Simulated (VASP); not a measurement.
# Geometry relaxation of Pt (part 1 of 4)

Pt (2 atoms in the cell), computed with Kohn-Sham DFT of a periodic cell, PBE, VASP PAW PBE potentials, recommended, no spin polarisation (VASP 6.6.1).

The structure was made by swapping elements on the sites of another compound; it need not be a known phase. It belongs to a series of runs on one base structure; here: Bi type (C2/m, No. 12).

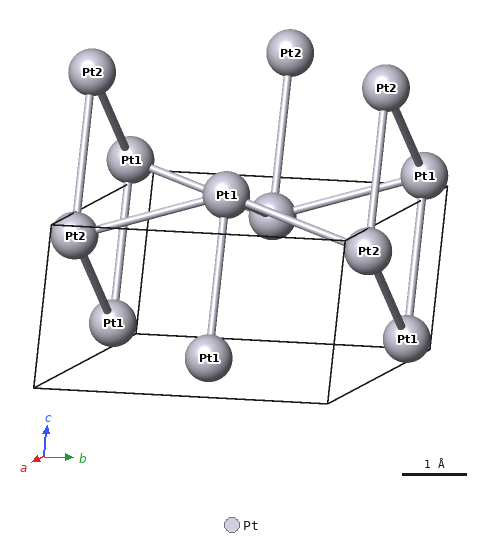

Fig. 1: The input geometry (ball-and-stick view of the cell 2 times as large as that of the calculation, set on its symmetry axes, repeated 1 × 1 × 2, seen slightly off an axis; atoms are numbered from 1 in the order of the input). Near neighbours in the crystal (not all of them lie inside the picture): Pt has 6 Pt at 2.52 to 2.65 Å.

### INCAR
```
SYSTEM = Pt
  ALGO = Normal
  EDIFF = 1E-6
  EDIFFG = -0.04
  ENCUT = 600
  GGA = PE
  IBRION = 2
  ISIF = 3
  ISMEAR = 0
  LASPH = .True.
  LCHARG = .False.
  LREAL = .False.
  LWAVE = .False.
  NELM = 100
  NSW = 90
  PREC = Accurate
  SIGMA = 0.1
```

### KPOINTS
```
k-points
0
Gamma
  6 6 8
  0 0 0
```

### POSCAR
```
Pt
1.0
    2.6626127786     -2.4384485366      0.0000000000
    2.6626127786      2.4384485366      0.0000000000
   -0.9185721989      0.0000000000      2.4683844548
Pt
2
Direct
    0.2518000000      0.2518000000      0.1490000000
    0.7482000000      0.7482000000      0.8510000000
```

Launch command:
```bash
cat potpaw_PBE.64/Pt/POTCAR > POTCAR
mpirun -np 1 vasp_std > vasp.out
```

### OSZICAR
```
N       E                     dE             d eps       ncg     rms          rms(c)
DAV:   1     0.111553725605E+03    0.11155E+03   -0.11527E+04  2492   0.154E+03
DAV:   2    -0.102005096006E+02   -0.12175E+03   -0.11622E+03  2858   0.288E+02
DAV:   3    -0.122922887642E+02   -0.20918E+01   -0.20733E+01  2888   0.388E+01
DAV:   4    -0.123037847793E+02   -0.11496E-01   -0.11495E-01  2822   0.306E+00
DAV:   5    -0.123039053245E+02   -0.12055E-03   -0.12055E-03  2942   0.329E-01    0.165E+01
DAV:   6    -0.116350752194E+02    0.66883E+00   -0.14190E+00  2660   0.109E+01    0.873E+00
DAV:   7    -0.115676844535E+02    0.67391E-01   -0.22757E-01  2924   0.425E+00    0.321E+00
DAV:   8    -0.115610006879E+02    0.66838E-02   -0.18686E-02  2540   0.123E+00    0.692E-01
DAV:   9    -0.115606011894E+02    0.39950E-03   -0.41528E-04  2684   0.196E-01    0.318E-02
DAV:  10    -0.115606174853E+02   -0.16296E-04   -0.15243E-05  2894   0.311E-02    0.510E-03
DAV:  11    -0.115606179756E+02   -0.49031E-06   -0.56976E-07  1558   0.671E-03
   1 F= -.11560618E+02 E0= -.11552399E+02  d E =-.115606E+02
       N       E                     dE             d eps       ncg     rms          rms(c)
DAV:   1    -0.199823908263E+02   -0.84218E+01   -0.19877E+02  2492   0.135E+02    0.266E+01
DAV:   2    -0.114448330486E+02    0.85376E+01   -0.27402E+01  2570   0.460E+01    0.136E+01
DAV:   3    -0.112485800261E+02    0.19625E+00   -0.69979E-01  2696   0.697E+00    0.975E+00
DAV:   4    -0.112563659739E+02   -0.77859E-02   -0.81866E-02  2678   0.184E+00    0.257E+00
DAV:   5    -0.112611046196E+02   -0.47386E-02   -0.52599E-03  2858   0.459E-01    0.556E-01
DAV:   6    -0.112617354765E+02   -0.63086E-03   -0.45520E-04  2716   0.152E-01    0.150E-01
DAV:   7    -0.112618381161E+02   -0.10264E-03   -0.43643E-05  2876   0.438E-02    0.225E-02
DAV:   8    -0.112618438235E+02   -0.57074E-05   -0.32891E-06  2732   0.143E-02    0.381E-03
DAV:   9    -0.112618435227E+02    0.30078E-06   -0.28744E-07  1378   0.403E-03
   2 F= -.11261844E+02 E0= -.11252466E+02  d E =0.298774E+00
       N       E                     dE             d eps       ncg     rms          rms(c)
DAV:   1    -0.156052025839E+02   -0.43434E+01   -0.88216E+01  2510   0.881E+01    0.144E+01
DAV:   2    -0.117970905647E+02    0.38081E+01   -0.10570E+01  2540   0.284E+01    0.243E+00
DAV:   3    -0.116568986452E+02    0.14019E+00   -0.60966E-01  2834   0.643E+00    0.157E+00
DAV:   4    -0.116658470752E+02   -0.89484E-02   -0.15320E-02  2636   0.906E-01    0.856E-01
DAV:   5    -0.116734607324E+02   -0.76137E-02   -0.85184E-03  2690   0.598E-01    0.903E-02
DAV:   6    -0.116738347395E+02   -0.37401E-03   -0.42157E-04  2984   0.157E-01    0.282E-02
DAV:   7    -0.116738629711E+02   -0.28232E-04   -0.93880E-06  2870   0.242E-02    0.137E-02
DAV:   8    -0.116738696381E+02   -0.66670E-05   -0.23918E-06  2460   0.121E-02    0.129E-03
DAV:   9    -0.116738697254E+02   -0.87316E-07   -0.11580E-07  1372   0.272E-03
   3 F= -.11673870E+02 E0= -.11665055E+02  d E =-.113252E+00
       N       E                     dE             d eps       ncg     rms          rms(c)
DAV:   1    -0.116763854254E+02   -0.25158E-02   -0.50427E-02  2492   0.217E+00    0.293E-01
DAV:   2    -0.116742881699E+02    0.20973E-02   -0.56626E-03  2540   0.687E-01    0.104E-01
DAV:   3    -0.116742167445E+02    0.71425E-04   -0.31296E-04  2786   0.150E-01    0.681E-02
DAV:   4    -0.116742288137E+02   -0.12069E-04   -0.26204E-05  2594   0.370E-02    0.359E-03
DAV:   5    -0.116742290839E+02   -0.27021E-06   -0.13775E-06  1720   0.104E-02
   4 F= -.11674229E+02 E0= -.11665439E+02  d E =-.113611E+00
       N       E                     dE             d eps       ncg     rms          rms(c)
DAV:   1    -0.117802763021E+02   -0.10605E+00   -0.92501E+00  2528   0.222E+01    0.155E+00
DAV:   2    -0.117264293880E+02    0.53847E-01   -0.16403E-01  2846   0.368E+00    0.594E-01
DAV:   3    -0.117154723608E+02    0.10957E-01   -0.20033E-02  2774   0.109E+00    0.249E-01
DAV:   4    -0.117150844071E+02    0.38795E-03   -0.12056E-03  2852   0.262E-01    0.107E-01
DAV:   5    -0.117150723767E+02    0.12030E-04   -0.63527E-05  2888   0.606E-02    0.331E-02
DAV:   6    -0.117150756297E+02   -0.32530E-05   -0.57346E-06  2708   0.209E-02    0.614E-03
DAV:   7    -0.117150756701E+02   -0.40446E-07   -0.59636E-07  1396   0.626E-03
   5 F= -.11715076E+02 E0= -.11707100E+02  d E =-.408466E-01
       N       E                     dE             d eps       ncg     rms          rms(c)
DAV:   1    -0.119210648569E+02   -0.20599E+00   -0.24531E+01  2528   0.361E+01    0.256E+00
DAV:   2    -0.117755110970E+02    0.14555E+00   -0.44575E-01  2882   0.601E+00    0.993E-01
DAV:   3    -0.117451512590E+02    0.30360E-01   -0.55195E-02  2714   0.180E+00    0.408E-01
DAV:   4    -0.117440279849E+02    0.11233E-02   -0.37360E-03  2864   0.453E-01    0.169E-01
DAV:   5    -0.117440166561E+02    0.11329E-04   -0.13984E-04  2888   0.897E-02    0.578E-02
DAV:   6    -0.117440253871E+02   -0.87310E-05   -0.17291E-05  2798   0.367E-02    0.876E-03
DAV:   7    -0.117440253762E+02    0.10916E-07   -0.18518E-06  1674   0.109E-02
   6 F= -.11744025E+02 E0= -.11738098E+02  d E =-.697963E-01
       N       E                     dE             d eps       ncg     rms          rms(c)
DAV:   1    -0.117774967345E+02   -0.33471E-01   -0.17246E+00  2582   0.104E+01    0.718E-01
DAV:   2    -0.117650519933E+02    0.12445E-01   -0.20391E-02  2876   0.129E+00    0.320E-01
DAV:   3    -0.117613983666E+02    0.36536E-02   -0.76440E-03  2738   0.673E-01    0.939E-02
DAV:   4    -0.117613824095E+02    0.15957E-04   -0.20492E-04  2738   0.127E-01    0.488E-02
DAV:   5    -0.117613762164E+02    0.61930E-05   -0.13647E-05  2924   0.296E-02    0.865E-03
DAV:   6    -0.117613764061E+02   -0.18965E-06   -0.60558E-07  1378   0.590E-03
   7 F= -.11761376E+02 E0= -.11755962E+02  d E =-.173510E-01
       N       E                     dE             d eps       ncg     rms          rms(c)
DAV:   1    -0.119423174717E+02   -0.18094E+00   -0.15654E+01  2600   0.313E+01    0.218E+00
DAV:   2    -0.118259449823E+02    0.11637E+00   -0.19468E-01  2888   0.395E+00    0.967E-01
DAV:   3    -0.117917034486E+02    0.34242E-01   -0.71110E-02  2744   0.206E+00    0.285E-01
DAV:   4    -0.117915475905E+02    0.15586E-03   -0.19301E-03  2750   0.387E-01    0.150E-01
DAV:   5    -0.117914812459E+02    0.66345E-04   -0.14126E-04  2918   0.950E-02    0.229E-02
DAV:   6    -0.117914829712E+02   -0.17253E-05   -0.49855E-06  2750   0.164E-02    0.963E-03
DAV:   7    -0.117914832547E+02   -0.28354E-06   -0.68061E-07  1384   0.608E-03
   8 F= -.11791483E+02 E0= -.11786413E+02  d E =-.474579E-01
       N       E                     dE             d eps       ncg     rms          rms(c)
DAV:   1    -0.118270792236E+02   -0.35596E-01   -0.15851E+00  2558   0.939E+00    0.590E-01
DAV:   2    -0.118194059006E+02    0.76733E-02   -0.20340E-02  2894   0.132E+00    0.273E-01
DAV:   3    -0.118168090981E+02    0.25968E-02   -0.51068E-03  2750   0.554E-01    0.769E-02
DAV:   4    -0.118167870726E+02    0.22025E-04   -0.16570E-04  2828   0.108E-01    0.433E-02
DAV:   5    -0.118167795227E+02    0.75499E-05   -0.11547E-05  2822   0.276E-02    0.103E-02
DAV:   6    -0.118167794645E+02    0.58185E-07   -0.67749E-07  1438   0.718E-03
   9 F= -.11816779E+02 E0= -.11811602E+02  d E =-.252962E-01
       N       E                     dE             d eps       ncg     rms          rms(c)
DAV:   1    -0.119467606655E+02   -0.12998E+00   -0.14271E+01  2564   0.282E+01    0.175E+00
DAV:   2    -0.118788592703E+02    0.67901E-01   -0.17597E-01  2882   0.393E+00    0.807E-01
DAV:   3    -0.118559105092E+02    0.22949E-01   -0.44838E-02  2750   0.166E+00    0.239E-01
DAV:   4    -0.118557046240E+02    0.20589E-03   -0.14698E-03  2804   0.327E-01    0.133E-01
DAV:   5    -0.118556312745E+02    0.73349E-04   -0.11626E-04  2828   0.868E-02    0.312E-02
DAV:   6    -0.118556314865E+02   -0.21192E-06   -0.72695E-06  2696   0.224E-02
  10 F= -.11855631E+02 E0= -.11849637E+02  d E =-.641482E-01
       N       E                     dE             d eps       ncg     rms          rms(c)
DAV:   1    -0.118675507002E+02   -0.11919E-01   -0.13467E+00  2582   0.863E+00    0.548E-01
DAV:   2    -0.118609994078E+02    0.65513E-02   -0.16912E-02  2816   0.121E+00    0.241E-01
DAV:   3    -0.118589153437E+02    0.20841E-02   -0.39028E-03  2774   0.488E-01    0.707E-02
DAV:   4    -0.118588935416E+02    0.21802E-04   -0.12394E-04  2810   0.933E-02    0.405E-02
DAV:   5    -0.118588863693E+02    0.71723E-05   -0.10820E-05  2792   0.267E-02    0.839E-03
DAV:   6    -0.118588864035E+02   -0.34244E-07   -0.57394E-07  1366   0.627E-03
  11 F= -.11858886E+02 E0= -.11852425E+02  d E =-.674031E-01
       N       E                     dE             d eps       ncg     rms          rms(c)
DAV:   1    -0.119294694591E+02   -0.70583E-01   -0.26674E+00  2522   0.137E+01    0.154E+00
DAV:   2    -0.118757042441E+02    0.53765E-01   -0.14978E-01  2696   0.358E+00    0.517E-01
DAV:   3    -0.118721275692E+02    0.35767E-02   -0.10709E-02  2852   0.904E-01    0.304E-01
DAV:   4    -0.118721702527E+02   -0.42683E-04   -0.92925E-04  2708   0.225E-01    0.520E-02
DAV:   5    -0.118721928005E+02   -0.22548E-04   -0.32836E-05  2894   0.445E-02    0.190E-02
DAV:   6    -0.118721981258E+02   -0.53252E-05   -0.37350E-06  2786   0.156E-02    0.391E-03
DAV:   7    -0.118721984476E+02   -0.32184E-06   -0.12409E-07  1360   0.295E-03
  12 F= -.11872198E+02 E0= -.11866091E+02  d E =-.133120E-01
       N       E                     dE             d eps       ncg     rms          rms(c)
DAV:   1    -0.119028424501E+02   -0.30644E-01   -0.13038E+00  2510   0.963E+00    0.108E+00
DAV:   2    -0.118767383493E+02    0.26104E-01   -0.71405E-02  2720   0.249E+00    0.377E-01
DAV:   3    -0.118749215757E+02    0.18168E-02   -0.53842E-03  2840   0.646E-01    0.217E-01
DAV:   4    -0.118749437760E+02   -0.22200E-04   -0.45955E-04  2708   0.159E-01    0.371E-02
DAV:   5    -0.118749553019E+02   -0.11526E-04   -0.16190E-05  2894   0.313E-02    0.127E-02
DAV:   6    -0.118749578238E+02   -0.25219E-05   -0.16790E-06  2046   0.109E-02    0.270E-03
DAV:   7    -0.118749579584E+02   -0.13458E-06   -0.15227E-07  1336   0.329E-03
  13 F= -.11874958E+02 E0= -.11869104E+02  d E =-.160716E-01
       N       E                     dE             d eps       ncg     rms          rms(c)
DAV:   1    -0.118873661202E+02   -0.12408E-01   -0.94220E-01  2492   0.681E+00    0.383E-01
DAV:   2    -0.118845923159E+02    0.27738E-02   -0.13787E-02  2870   0.110E+00    0.162E-01
DAV:   3    -0.118837983822E+02    0.79393E-03   -0.14511E-03  2792   0.304E-01    0.616E-02
DAV:   4    -0.118837704525E+02    0.27930E-04   -0.99444E-05  2834   0.740E-02    0.266E-02
DAV:   5    -0.118837711778E+02   -0.72530E-06   -0.43221E-06  2750   0.162E-02
  14 F= -.11883771E+02 E0= -.11878268E+02  d E =-.881322E-02
       N       E                     dE             d eps       ncg     rms          rms(c)
DAV:   1    -0.119457858113E+02   -0.62015E-01   -0.84649E+00  2492   0.204E+01    0.117E+00
DAV:   2    -0.119199659369E+02    0.25820E-01   -0.12584E-01  2870   0.328E+00    0.466E-01
DAV:   3    -0.119132804430E+02    0.66855E-02   -0.12326E-02  2774   0.884E-01    0.185E-01
DAV:   4    -0.119130402493E+02    0.24019E-03   -0.85357E-04  2828   0.215E-01    0.815E-02
DAV:   5    -0.119130465735E+02   -0.63242E-05   -0.39860E-05  2810   0.492E-02    0.222E-02
DAV:   6    -0.119130488912E+02   -0.23176E-05   -0.29038E-06  2466   0.142E-02    0.400E-03
DAV:   7    -0.119130489078E+02   -0.16606E-07   -0.18633E-07  1336   0.379E-03
  15 F= -.11913049E+02 E0= -.11907256E+02  d E =-.380909E-01
       N       E                     dE             d eps       ncg     rms          rms(c)
DAV:   1    -0.121479865075E+02   -0.23494E+00   -0.33990E+01  2498   0.406E+01    0.238E+00
DAV:   2    -0.120362630973E+02    0.11172E+00   -0.51768E-01  2852   0.653E+00    0.928E-01
DAV:   3    -0.120090065763E+02    0.27257E-01   -0.46756E-02  2750   0.177E+00    0.373E-01
DAV:   4    -0.120078070270E+02    0.11995E-02   -0.36290E-03  2816   0.449E-01    0.162E-01
DAV:   5    -0.120078223246E+02   -0.15298E-04   -0.17199E-04  2738   0.104E-01    0.454E-02
DAV:   6    -0.120078307942E+02   -0.84696E-05   -0.11482E-05  2822   0.289E-02    0.796E-03
DAV:   7    -0.120078308339E+02   -0.39618E-07   -0.44607E-07  1450   0.609E-03
  16 F= -.12007831E+02 E0= -.12001089E+02  d E =-.132873E+00
       N       E                     dE             d eps       ncg     rms          rms(c)
DAV:   1    -0.127414816304E+02   -0.73365E+00   -0.13779E+02  2498   0.817E+01    0.525E+00
DAV:   2    -0.122391972599E+02    0.50228E+00   -0.21307E+00  2876   0.127E+01    0.194E+00
DAV:   3    -0.121183103049E+02    0.12089E+00   -0.18188E-01  2690   0.352E+00    0.735E-01
DAV:   4    -0.121115549218E+02    0.67554E-02   -0.16479E-02  2828   0.980E-01    0.306E-01
DAV:   5    -0.121115809636E+02   -0.26042E-04   -0.77633E-04  2774   0.231E-01    0.905E-02
DAV:   6    -0.121116151728E+02   -0.34209E-04   -0.43749E-05  2756   0.575E-02    0.156E-02
DAV:   7    -0.121116156251E+02   -0.45229E-06   -0.26552E-06  2420   0.145E-02
  17 F= -.12111616E+02 E0= -.12105674E+02  d E =-.236658E+00
       N       E                     dE             d eps       ncg     rms          rms(c)
DAV:   1    -0.121880263332E+02   -0.76411E-01   -0.14232E+01  2510   0.272E+01    0.162E+00
DAV:   2    -0.121356033661E+02    0.52423E-01   -0.21728E-01  2822   0.444E+00    0.700E-01
DAV:   3    -0.121227802626E+02    0.12823E-01   -0.23211E-02  2738   0.128E+00    0.295E-01
DAV:   4    -0.121222275168E+02    0.55275E-03   -0.14707E-03  2840   0.298E-01    0.114E-01
DAV:   5    -0.121222088699E+02    0.18647E-04   -0.87471E-05  2780   0.707E-02    0.335E-02
DAV:   6    -0.121222101570E+02   -0.12871E-05   -0.85310E-06  2690   0.260E-02    0.548E-03
DAV:   7    -0.121222102414E+02   -0.84386E-07   -0.34169E-07  1414   0.529E-03
  18 F= -.12122210E+02 E0= -.12116726E+02  d E =-.247252E+00
       N       E                     dE             d eps       ncg     rms          rms(c)
DAV:   1    -0.121342572169E+02   -0.12047E-01   -0.20057E+00  2510   0.101E+01    0.626E-01
DAV:   2    -0.121266086186E+02    0.76486E-02   -0.31178E-02  2798   0.163E+00    0.249E-01
DAV:   3    -0.121248016075E+02    0.18070E-02   -0.31567E-03  2756   0.473E-01    0.100E-01
DAV:   4    -0.121247276085E+02    0.73999E-04   -0.20407E-04  2822   0.111E-01    0.401E-02
DAV:   5    -0.121247276742E+02   -0.65653E-07   -0.11179E-05  2762   0.259E-02    0.122E-02
DAV:   6    -0.121247284581E+02   -0.78389E-06   -0.87764E-07  1510   0.868E-03
  19 F= -.12124728E+02 E0= -.12119193E+02  d E =-.249770E+00
       N       E                     dE             d eps       ncg     rms          rms(c)
DAV:   1    -0.121564017903E+02   -0.31674E-01   -0.37524E+00  2504   0.137E+01    0.838E-01
DAV:   2    -0.121449882228E+02    0.11414E-01   -0.57747E-02  2834   0.226E+00    0.359E-01
DAV:   3    -0.121424776177E+02    0.25106E-02   -0.47197E-03  2774   0.597E-01    0.166E-01
DAV:   4    -0.121423402277E+02    0.13739E-03   -0.30983E-04  2804   0.133E-01    0.628E-02
DAV:   5    -0.121423350841E+02    0.51437E-05   -0.23605E-05  2798   0.365E-02    0.147E-02
DAV:   6    -0.121423349825E+02    0.10159E-06   -0.18318E-06  2126   0.118E-02
  20 F= -.12142335E+02 E0= -.12136321E+02  d E =-.176065E-01
       N       E                     dE             d eps       ncg     rms          rms(c)
```

The PBE cell relaxation behind this (2 atoms in its input) took 4.7 min of wall time on one MPI rank of Intel Xeon 6975P-C (Granite Rapids). The host was shared with other jobs, which can slow a run.
